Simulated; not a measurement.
# Geometry relaxation of CdSe

The run: geometry relaxation of CdSe (F-43m, 2 atoms in the cell). Method and program: DFT with PBE, PAW plane waves, spin–orbit coupling.

The structure is a generated one, with these elements put on the sites of a known structure type; it need not be a known phase. Figures and captions count atoms from 1; the log counts them from 0 in places.

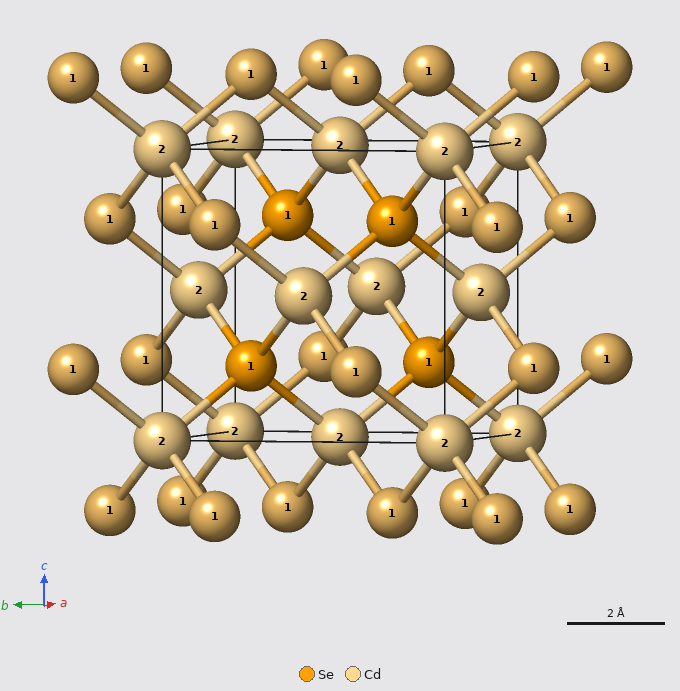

The input geometry (ball-and-stick view of the cell 4 times as large as that of the calculation, set on its symmetry axes, seen at an oblique angle; neighbours outside the cell are drawn fainter; atoms are numbered from 1 in the order of the input). Near neighbours in the crystal (not all of them lie inside the picture): Se has 4 Cd at 2.61 Å; Cd has 4 Se at 2.61 Å.

### Input
```yaml
crystal:
  lattice:
    - [0.0, 3.01417, 3.01417]
    - [3.01417, 0.0, 3.01417]
    - [3.01417, 3.01417, 0.0]
  atoms:
    - { symbol: Se, position: [0.25, 0.25, 0.25] }
    - { symbol: Cd, position: [0.0, 0.0, 0.0] }
  symmetry: { tolerance: 0.0003 }
kpoints:
  mp_grid: { grid: [9, 9, 9], shift: [0, 0, 0] }
magnetization:
  noncollinear: true
  spin_orbit: true
scf:
  occupations: { method: fermi_dirac, width: 0.097 }
  lower_state_search: "off"
hamiltonian:
  pseudopotentials: { kind: paw_fr }
  xc: pbe
basis:
  ecutwfc: 420
  fft_grid_basis: typed
relax:
  max_steps: 60
  f_tol: 0.03
output:
  forces: true
  stress: true
  eigenvalues: true
  bader: true
  populations: true
  elf: true
  write_potential: true
  volumetric_format: npy
  dos:
    e_range: [-12, 8]
    de: 0.05
    projected: { site_lists: { Cd: [Cd], Se: [Se] } }
    method: { smearing: { sigma: 0.1, scheme: gaussian } }
  write_density: true
checkpoint:
  read: saved_state
```

Run on 2 threads of an Arm (aarch64) CPU, shared host.

Command:
```bash
dft run input.yaml --threads 2 --pin off --max-ram 2560MiB --backend cpu --events-out ev --progress --plain --runs-dir out
```

### What the program printed
```
Warning: output.stress: scf.convergence.dr2_threshold = 1e-7 eV (the SCF's general default) is looser than the 2e-10 eV advised for a printed stress (1e-10 eV for each atom of the cell: 2). What an SCF threshold leaves in a stress goes as its square root, and in the free energy as the threshold itself, and one threshold admits the most on a small cell: of the crystals measured, under no hybrid functional and no lock of the moments, on runs that ended without the residual-converged pass, on stresses that held no estimate of that error, the worst erred by over 100 MPa in a component at 1e-7 eV an atom and by under 5 at 1e-10. Every solve of this run answers to scf.convergence.dr2_threshold, and the tensor of one is reported: a single SCF on the reported geometry and on this run's grids (its basis.xc_grid and basis.ecutrho_ratio typed), with scf.convergence.dr2_threshold at 2e-10 eV or tighter, prints it and tightens no other solve. Else set scf.convergence.dr2_threshold to 2e-10 eV or tighter. The threshold is an SCF's pass mark: one that does not reach it within its budget of iterations ends unconverged, or closes short of it on a stop that the run arms, and scf.convergence.dr2_threshold's page says what that costs each kind of run
Warning: checkpoint.read: basis.xc_grid differs: saved 1, current 2 (points along each axis for each point of the dense box; where the key is left out runs that use forces, runs that use the stress, dielectric runs by a finite field, finite-displacement phonons, runs of phonons.displacement_patterns under a GGA or a meta-GGA, phonons by method: dfpt, dielectric runs by the response, runs on support functions, runs on PAW files under a meta-GGA or a hybrid on one, runs at kind: all_electron or under a hybrid on a GGA, runs under a text's formulas of a gradient, and runs on PAW files that evaluate rPW86 or Becke's exchange or LYP's correlation can take a finer level, which can go by the root key accuracy; a number is taken as typed: the saved number, typed, holds this deck to the state's level, where the deck is accepted there); the SCF iterates at this deck's level from the saved density; a trajectory continued from that state goes on on another energy surface; basis.xc_grid: 1, typed and accepted, keeps it on the saved one
Engine: dft, aarch64-unknown-linux-gnu
Pseudopotentials: kind: paw_fr
Pseudopotential: Se, paw_fr, valence charge 16, recommended cutoff 420 eV (normal), Se.paw#standard-fr
Pseudopotential: Cd, paw_fr, valence charge 20, recommended cutoff 420 eV (normal), Cd.paw#standard-fr
Functional definition: PBE
  parameter kappa = 0.804
  parameter beta = 0.06672455060314922
  exchange = pbe_x(kappa = kappa, mu = beta*pi^2/3)
  correlation = pbe_c(beta = beta)
non-collinear run that drives no moment, with spin-orbit: no starting moment large enough to seed its density (crystal.atoms[].spin), no starting occupations that ask for one, no magnetisation constraint and no magnetic field, so the semilocal B_xc is pinned to zero
Crystal: 2 atoms, lattice volume = 54.769 Å³
Basis set: ecut = 420 eV, 1067 PW (Γ), exchange–correlation on 60×60×60 points (8 copies of the dense FFT grid, shifted against one another)
Bands: 44, of which v1, the nominal top of the filled ones, is band 36 counted from 1 (35 counted from 0)
Symmetry: 24 space group operations + 24 with time reversal
Magnetic group: BNS 216.75 (UNI 1577), of the structure as read, at distance tolerance 1.1e-3 Å
k-points: 35 of 729 (time reversal used)
Projection manifold: j_resolved (fully-relativistic pseudo-atomic orbitals)
Non-local potential: Se, projectors of the file, l = 0: 2, l = 1: 4, l = 2: 6, l = 3: 2
Non-local potential: Cd, projectors of the file, l = 0: 3, l = 1: 4, l = 2: 4, l = 3: 2
PAW form: soft (Blöchl's): semilocal exchange-correlation on the pseudo side does not see the compensation charge
PAW one-centre angular grid: Se, 590 points (default); XC on 96 Gauss nodes
PAW one-centre angular grid: Cd, 590 points (default); XC on 64 Gauss nodes
Initial density: read from a saved state, or passed on in memory by an earlier SCF of this step, an earlier step, the calling program or the single point that the run made first
Initial wavefunctions: pseudopotential atomic-orbital guess
Functional: x = pbe(κ = 0.804, μ = 0.2195149727645171), c = pbe(β = 0.06672455060314922)
iter 1 solved again at ethr=1.13e-6 eV; its pass at ethr=3.10e-3 eV (dr2=4.06e-4 eV) is discarded
SCF iter   1: F=—  HF=-13727.581399 eV  |F-HF|=—  |Δ(HF+E_count)|=         —  Δρ=2.60e-3  dr2=8.15e-4  dr2_m=0.00e0 (ungated)  ethr=1.13e-6  |M|=0.00e0 ∫|m|=0.00e0 μB  |m|>n=0.0e0 m-floor=0.0e0 τ_xc=0.0e0  β_m=0.30  ⟨swp⟩=2.2  Hψ=10582  notcnv=0
eigensolver tolerance schedule calibrated: the retry pair's looser diagonalisation under-reported the residual by θ = 0.50 (0.15/decade); ethr = c·dr2/N_el runs at the constant in force after the calibration composes with the one it found (an armed cap, an earlier calibration), c = 4.7e-2
preconditioner: auto → none  [insulator: Δε(μ)=0.542 eV  Ē_g=12.260 eV  σ=0.097 eV  W_gap=0.83  n_scr=14 (ndim 8)  ℏωp=21.3 eV  f_vac=0.195  D(μ)=0.01/eV (n_scr^D=0)  ε∞_Penn≈4.0]
SCF iter   2: F=—  HF=-13727.585581 eV  |F-HF|=—  |Δ(HF+E_count)|=   4.18e-3  Δρ=1.75e-3  dr2=2.19e-4  dr2_m=0.00e0 (ungated)  ethr=1.06e-6  |M|=0.00e0 ∫|m|=0.00e0 μB  |m|>n=0.0e0 m-floor=0.0e0 τ_xc=0.0e0  β_m=0.44  ⟨swp⟩=2.0  Hψ=2172  notcnv=0
SCF iter   3: F=—  HF=-13727.590058 eV  |F-HF|=—  |Δ(HF+E_count)|=   4.48e-3  Δρ=6.03e-4  dr2=1.64e-5  dr2_m=0.00e0 (ungated)  ethr=2.86e-7  |M|=0.00e0 ∫|m|=0.00e0 μB  |m|>n=0.0e0 m-floor=0.0e0 τ_xc=0.0e0  β_m=0.56  ⟨swp⟩=2.0  Hψ=2267  notcnv=0
SCF iter   4: F=—  HF=-13727.590718 eV  |F-HF|=—  |Δ(HF+E_count)|=   6.60e-4  Δρ=7.62e-5  dr2=7.27e-7  dr2_m=0.00e0 (ungated)  ethr=2.14e-8  |M|=0.00e0 ∫|m|=0.00e0 μB  |m|>n=0.0e0 m-floor=0.0e0 τ_xc=0.0e0  β_m=0.57  ⟨swp⟩=2.1  Hψ=2262  notcnv=0
SCF iter   5: F=-13727.590728 eV  HF=-13727.590728 eV  |F-HF|=1.72e-7  |Δ(HF+E_count)|=   1.04e-5  Δρ=1.48e-5  dr2=1.00e-7  dr2_m=0.00e0 (ungated)  ethr=1.31e-10  |M|=0.00e0 ∫|m|=0.00e0 μB  |m|>n=0.0e0 m-floor=0.0e0 τ_xc=0.0e0  ⟨swp⟩=9.9  Hψ=11316  notcnv=0
SCF 1 converged in 5 iterations: F = -13727.590728 eV  dr2 = 1.00e-7
  Residual-converged pass: ⟨swp⟩=1.0  Hψ=1680  notcnv=0  max |occ|·‖R‖ = 7.0e-9 eV (tolerance 1.0e-8 eV)  dr2=1.00e-7  dr2_m=0.00e0 (ungated)  dr2_onsite=8.18e-9  max |Δocc| = 3.5e-11
  greatest PAW one-centre occupation: 1.000 electrons in one spin orbital (limit 2), on the Cd atom at site 1 (counted from 0), in its partial waves of l = 0
relax step   1: F+E_penalty+E_count = -13727.59072839 eV  Δ(F+E_penalty+E_count) = +0.000e0 eV  max|allowed force component| = 9.368e-17 eV/Å  Δτ_max = 0.0000 Å  (5 SCF iters, accepted)
```

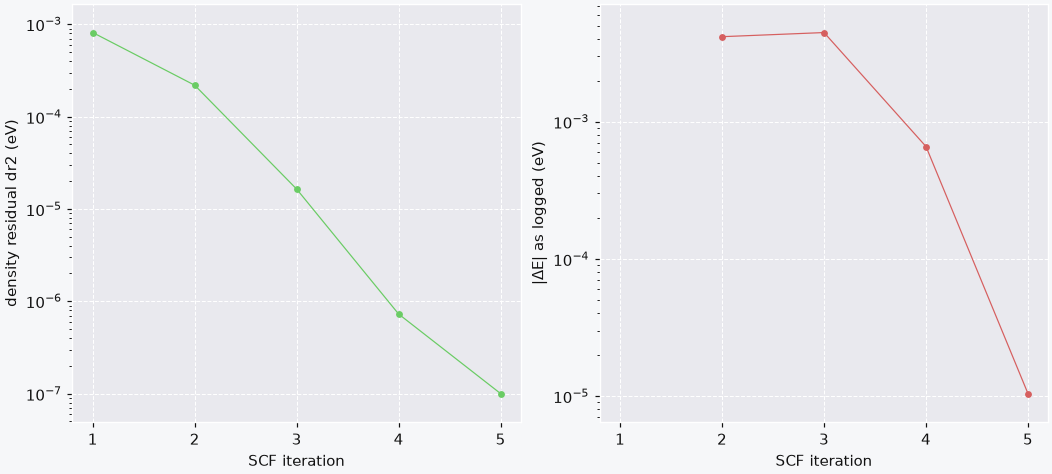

Convergence of the self-consistent field: density residual dr2 and size of the energy change against the SCF iteration. The residual falls at every step.

```
SCF converged after 5 iterations
Magnetization: |M| = 0.0000 μB,  M = (+0.0000, +0.0000, +0.0000) μB
Absolute magnetization: 0.0000 μB (∫|m|)
  site 0: m = (+0.0000, +0.0000, +0.0000) μB, |m| = 0.0000 μB  (R = 1.08 Å)
  site 1: m = (+0.0000, +0.0000, +0.0000) μB, |m| = 0.0000 μB  (R = 1.08 Å)
Free energy (F): -13727.590728 eV
Harris-Foulkes:  -13727.590728 eV  (|F-HF|=1.72e-7)
Internal energy: -13727.590377 eV  (E = F + TS)
E sigma→0 (E₀):  -13727.590553 eV
Entropy (-TS):   -0.000351 eV (-0.176 meV/atom)
Fermi energy:    8.362304 eV
--- Per-component energies (eV) ---
  E_band       = -879.062398
  E_kinetic    = 624.849305
  E_local      = -6311.356529  (includes V_loc(G=0)·N_el)
  E_nonlocal   = -564.081441
  E_hartree    = 3006.139442
  E_xc         = -281.633036
  E_vxc        = -320.732089  (∫ρ·V_xc dr)
  E_paw        = -5996.383482  (= ΣΔE_a)
  E_vpaw       = -320.000118  (= ΣTr[D̂ρ^β])
  E_aug_tail   = -0.000608  (compensation charges beyond the density's cutoff)
  E_ewald      = -4205.124027
  E_smearing   = -0.000351  (= −TS)
  E_closure    = 0.000000  (closes the sum)
  Σ components = -13727.590728   (vs F -13727.590728, Δ=0.00e0)
--- Forces (eV/Å), atoms counted from 1 ---
  atom   1  Se    -0.00000000     0.00000000     0.00000000
  atom   2  Cd     0.00000000    -0.00000000     0.00000000
  max |Σ_I F_I| component: 7.17e-17 eV/Å
--- Stress (GPa, compression-positive) ---
        4.424011      -0.000000      -0.000000
        0.000000       4.424011       0.000000
       -0.000000       0.000000       4.424011
  P = ⅓ Tr σ = 4.4240 GPa (44.240 kbar)
--- Band table (eV; the first three rows and the last of 35) ---
  k-point 0: bands = ["-93.7836", "-93.7836", "-58.9010", "-58.9010", "-53.0834", "-53.0834", "-53.0834", "-53.0834", "-39.3662", "-39.3662", "-39.3662", "-39.3662", "-38.4744", "-38.4744", "-38.4720", "-38.4720", "-38.4720", "-38.4720", "-4.8744", "-4.8744", "-0.4219", "-0.4219", "-0.4219", "-0.4219", "0.0834", "0.0834", "0.4083", "0.4083", "0.4083", "0.4083", "7.6277", "7.6277", "7.9898", "7.9898", "7.9898", "7.9898", "8.5356", "8.5356", "13.5294", "13.5294", "13.9434", "13.9434", "13.9434", "13.9434"]
  k-point 1: bands = ["-93.7836", "-93.7836", "-58.9010", "-58.9010", "-53.0835", "-53.0835", "-53.0834", "-53.0834", "-39.3662", "-39.3662", "-39.3662", "-39.3662", "-38.4744", "-38.4744", "-38.4720", "-38.4720", "-38.4720", "-38.4720", "-4.8288", "-4.8288", "-0.4286", "-0.4026", "-0.3919", "-0.3919", "0.1066", "0.1066", "0.3997", "0.4069", "0.4069", "0.4335", "6.7971", "6.7971", "7.6537", "7.6537", "7.8735", "7.8925", "9.4173", "9.4173", "13.5418", "13.5418", "13.9216", "13.9216", "14.1136", "14.1147"]
  k-point 2: bands = ["-93.7836", "-93.7836", "-58.9010", "-58.9010", "-53.0836", "-53.0836", "-53.0835", "-53.0835", "-39.3662", "-39.3662", "-39.3662", "-39.3662", "-38.4744", "-38.4744", "-38.4720", "-38.4720", "-38.4720", "-38.4720", "-4.7121", "-4.7121", "-0.4216", "-0.3816", "-0.3014", "-0.3014", "0.1681", "0.1681", "0.4144", "0.4208", "0.4208", "0.4669", "5.4614", "5.4614", "7.3951", "7.3951", "7.6191", "7.6470", "10.1301", "10.1301", "13.7088", "13.7088", "14.1758", "14.1758", "14.4169", "14.4174"]
  k-point 34: bands = ["-93.7836", "-93.7836", "-58.9011", "-58.9011", "-53.0838", "-53.0837", "-53.0836", "-53.0836", "-39.3663", "-39.3663", "-39.3662", "-39.3662", "-38.4744", "-38.4744", "-38.4721", "-38.4720", "-38.4720", "-38.4720", "-4.3634", "-4.3616", "-0.2902", "-0.2671", "-0.2210", "0.0641", "0.2982", "0.3550", "0.4575", "0.4959", "0.8134", "0.9475", "3.7105", "3.8323", "5.3435", "5.4457", "5.8183", "5.8672", "12.7683", "12.9341", "12.9758", "12.9929", "14.2588", "14.4323", "15.8871", "15.9887"]
--- Relaxed structure (1 steps of the walk, 1 accepted, 0 SCFs on fresh bases) ---
  F+E_penalty+E_count = -13727.59072839 eV   max|allowed force component| = 9.368e-17 eV/Å
  atoms:
    - { symbol: Se, position: [0.24999999999999997, 0.24999999999999997, 0.24999999999999997] }
    - { symbol: Cd, position: [0.0, 0.0, 0.0] }
--- Löwdin populations: 2 sites ---
  site symbol       q [e]
     0     Se     17.0420
     1     Cd     18.7619
  spilling = 0.005447 (of n_electrons = 36.000000)
--- Bader charges: 2 sites ---
  site symbol  charge [e]  shift [e]  m_x [muB]  m_y [muB]  m_z [muB]
     0     Se     -0.7082     0.0033     0.0000     0.0000     0.0000
     1     Cd      0.7082     0.0033     0.0000     0.0000     0.0000
  estimated error of the sums over rays = 2.6e-4 e
```

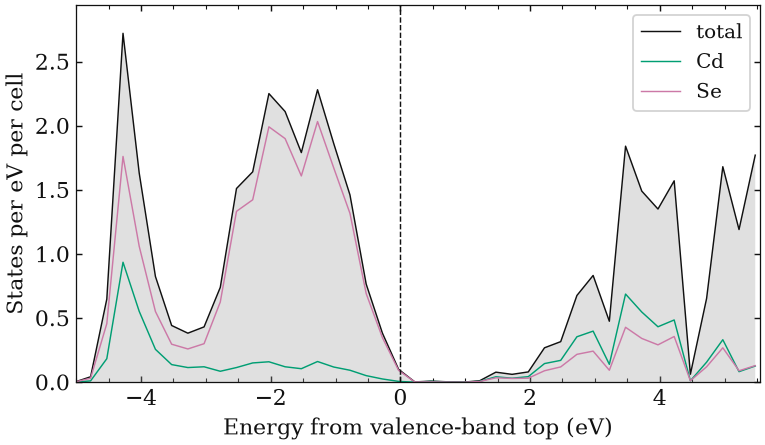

Density of states (projected on Löwdin-orthogonalised atomic shells), with energies from the valence-band top. There is a gap of 0.55 eV on the k-point mesh.

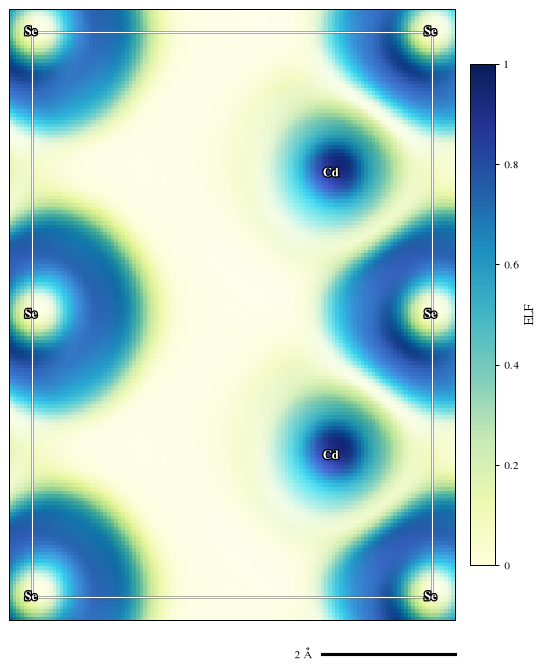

ELF on the (110) plane of the conventional cell. Atoms in the plane: Se and Cd. Cd–Se (2.61 Å): the ELF is about 0.40 at the midpoint. The strong features right at Cd lie inside the PAW spheres (semicore, d or f shells) and say nothing about bonding. In a PAW calculation such maps are meaningful between the atoms, not at the nuclei.

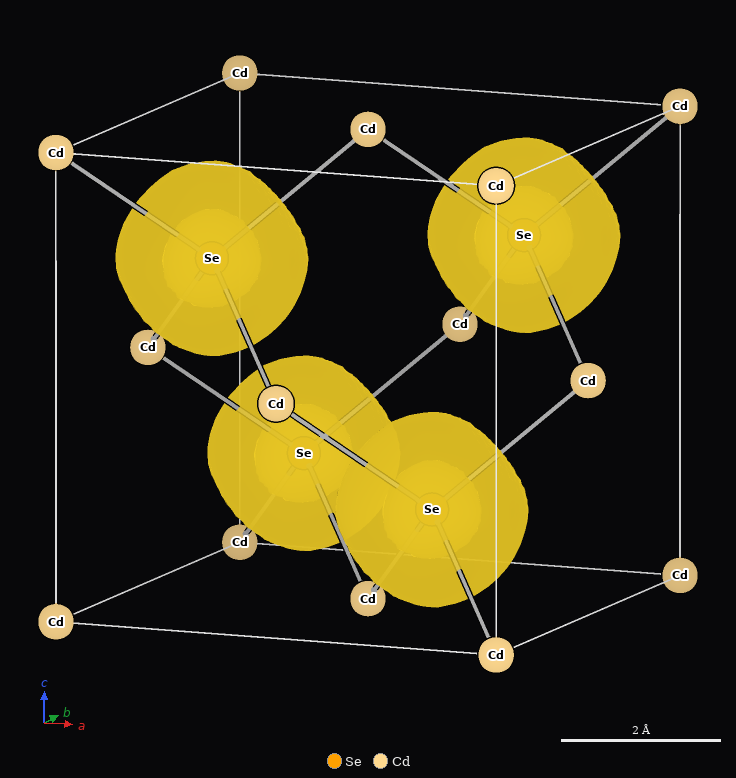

Isosurface of the ELF at 0.7 (yellow), seen slightly off an axis. Core shells and regions of very low density are left out. Sticks mark near contacts. The outline is the cell set on symmetry axes. Profiles from the grid: Cd–Se (2.61 Å): the ELF is about 0.40 at the midpoint.

### Results in brief

```json
{"quantity": "outcome", "value": "converged"}
{"quantity": "space group (tolerance 0.01 Å)", "value": "F-43m (216)"}
{"quantity": "electrons treated", "value": "36"}
{"quantity": "free energy", "value": "−13727.5907 eV"}
{"quantity": "Fermi energy", "value": "8.362 eV"}
{"quantity": "net moment of the cell", "value": "0.00 μB"}
{"quantity": "integrated absolute moment", "value": "0.00 μB"}
{"quantity": "pressure", "value": "4.42 GPa"}
{"quantity": "final volume", "value": "54.77 Å³"}
{"quantity": "electronic character", "value": "gap of 0.55 eV"}
{"quantity": "largest force (length of the vector)", "value": "under 0.001 eV/Å"}
{"quantity": "wall time", "value": "37 s (CPU time 71 s)"}
{"quantity": "peak memory", "value": "0.63 GiB"}
```

### Notes

The input already met the tolerances, so nothing moved. The program warns: the SCF threshold is looser than advised for the printed stress.

### Remarks

The program warns: the SCF threshold is looser than advised for the printed stress.
